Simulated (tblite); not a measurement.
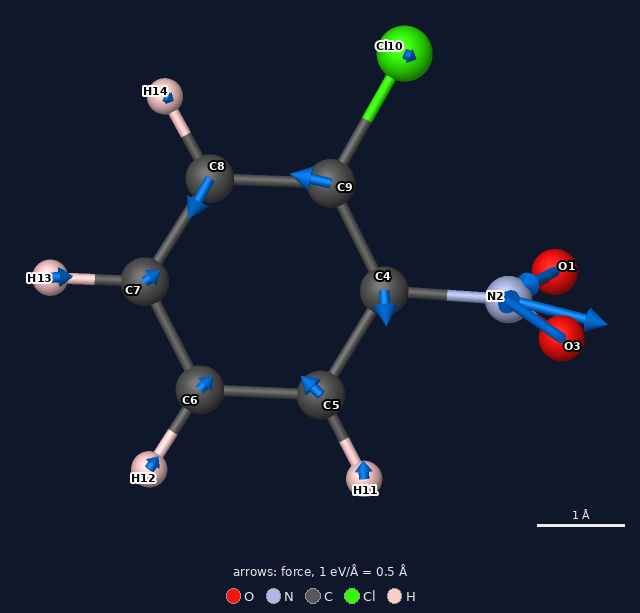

Starting geometry of C6H4ClNO2 with the computed forces as blue arrows. Style: ball-and-stick. Shown face on.

Theory: GFN2-xTB geometry optimisation, gas phase in tblite 0.8.0. 

Q: Is this structure relaxed? If not, where do the atoms go?

A: It isn't relaxed: the largest force vector, on O3, is 2.93 eV/Å. The final displacements have little in common with the starting forces (cosine between the two patterns 0.29). The atom that moves furthest after the best rigid fit is O3 (0.79 Å). Largest moves by element: O 0.79 Å, Cl 0.16 Å, H 0.15 Å, C 0.08 Å, N 0.03 Å. Near-neighbour distances that change, for instance: N2–O3 1.258 → 1.212 Å, O1–N2 1.235 → 1.208 Å, C7–C8 1.406 → 1.382 Å, C5–C6 1.397 → 1.379 Å. Among the angles between lasting bonds that change: C4–C5–H11 121.2° → 118.1°, N2–C4–C9 120.5° → 122.8°, C9–C8–H14 120.9° → 118.8°. Among other motions, torsion angles change about N2–C4 by about 45°. The energy falls by 24.7 kJ/mol in 53 geometry steps.

Cost: the GFN2-xTB geometry optimisation behind this (14 atoms in its input) took 0.43 s of wall time on one thread of Arm Neoverse V1, with a peak memory of 0.18 GiB. The host was shared with other jobs.
